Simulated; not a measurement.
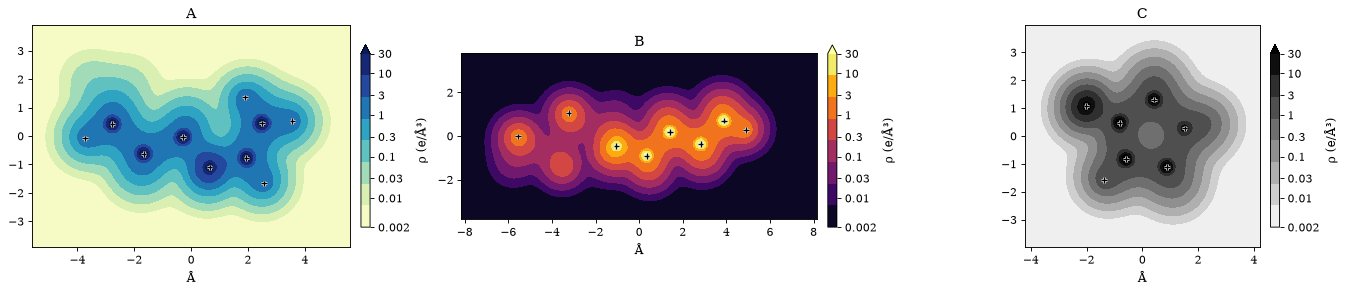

The electron density of 3 systems, each on a plane through atoms (crosses mark nuclei in the plane).

These are results of an electronic-structure code, RKS PBE0-D4/def2-TZVPP, not measurements.

System 1: C5H6F2 (SMILES FC1=CCCC1F), the plane of atoms F1, C2 and C3. Geometry: PBE0-D4/def2-TZVP.

```yaml
atoms:
  - { symbol: F, position_ang: [-1.7661, -1.0241, 1.6521] }
  - { symbol: C, position_ang: [-0.8033, -0.5809, 0.8499] }
  - { symbol: C, position_ang: [0.4337, -1.0477, 0.7736] }
  - { symbol: C, position_ang: [1.2283, -0.2629, -0.2218] }
  - { symbol: C, position_ang: [0.1712, 0.6165, -0.9177] }
  - { symbol: C, position_ang: [-1.0660, 0.5923, -0.0291] }
  - { symbol: F, position_ang: [-1.1581, 1.7478, 0.7485] }
  - { symbol: H, position_ang: [0.8264, -1.8626, 1.3676] }
  - { symbol: H, position_ang: [1.9994, 0.3324, 0.2787] }
  - { symbol: H, position_ang: [1.7479, -0.9072, -0.9360] }
  - { symbol: H, position_ang: [0.4967, 1.6443, -1.0806] }
  - { symbol: H, position_ang: [-0.0816, 0.1916, -1.8910] }
  - { symbol: H, position_ang: [-2.0082, 0.5259, -0.5795] }
```

System 2: C6H12O (SMILES C=COCCCC), the plane of atoms O3, C2 and H10. Geometry: PBE0-D4/def2-TZVP.

```xyz
19

C    -0.2242   -3.1644   -0.3805
C    -1.3471   -2.4887   -0.1517
O    -1.5095   -1.1600   -0.0458
C    -0.3495   -0.3630   -0.1852
C    -0.7486    1.0841   -0.0231
C     0.4049    2.0531   -0.2463
C     1.5261    1.9356    0.7749
H     0.7400   -2.6942   -0.5155
H    -0.2710   -4.2428   -0.4367
H    -2.2987   -2.9939   -0.0224
H     0.3877   -0.6662    0.5681
H     0.0960   -0.5345   -1.1750
H    -1.5529    1.2969   -0.7335
H    -1.1680    1.2260    0.9787
H     0.8094    1.9099   -1.2552
H     0.0067    3.0720   -0.2252
H     2.0298    0.9675    0.7225
H     2.2849    2.7049    0.6157
H     1.1427    2.0531    1.7926
```

System 3: C8H19N, the plane of atoms C2, C1 and H11. Geometry: PBE0-D4/def2-TZVP.

```tsv
atom	x (Å)	y (Å)	z (Å)
C	-4.3728	-1.4981	0.4021
C	-3.0427	-1.7505	-0.2860
C	-2.0451	-0.6212	-0.0902
C	-0.7183	-0.8818	-0.7961
N	0.2868	0.1558	-0.7020
C	0.7763	0.4286	0.6341
C	1.9541	1.3874	0.6044
C	3.1827	0.8307	-0.0955
C	4.3225	1.8311	-0.1699
H	-4.8458	-0.5881	0.0223
H	-5.0704	-2.3244	0.2466
H	-4.2406	-1.3732	1.4805
H	-3.2070	-1.9052	-1.3590
H	-2.6067	-2.6841	0.0887
H	-2.4741	0.3161	-0.4687
H	-1.8762	-0.4709	0.9819
H	-0.9124	-1.0662	-1.8590
H	-0.2778	-1.8070	-0.4045
H	-0.0563	1.0120	-1.1221
H	1.0970	-0.5271	1.0676
H	0.0037	0.8306	1.3100
H	1.6435	2.3190	0.1119
H	2.2082	1.6647	1.6340
H	3.5155	-0.0693	0.4354
H	2.8989	0.5033	-1.0992
H	4.0261	2.7242	-0.7278
H	4.6328	2.1567	0.8276
H	5.1981	1.4070	-0.6670
```

### Which map belongs to which system?

Panel A is system 2, C6H12O: the plane holds C, O and H. C–C (1.33 Å): the density is about 2.4 e/Å³ at the midpoint. Panel B is system 3, C8H19N: the plane holds C, N and H. C–N (1.45 Å): the density is about 2 e/Å³ at the midpoint. Panel C is system 1, C5H6F2: the plane holds F, C and H. C–C (1.32 Å): ρ is about 2.4 e/Å³ halfway.

Run times: 3 timed runs behind this (PBE0-D4/def2-TZVPP single point; inputs of 13 to 28 atoms) needed 3.9 to 4.5 s of wall time each, on 2 to 4 threads of AMD EPYC 7R13 or Arm Neoverse V2, plus one NVIDIA H100 GPU for 2 of the runs. Launch command of the longest: `dft run in.yaml --threads 4 --pin off --events-out ev --progress --plain --max-ram 66560MiB --backend cuda --devices 0, --max-vram 37GiB`. The hosts and some GPUs were shared, and the program was a development build.
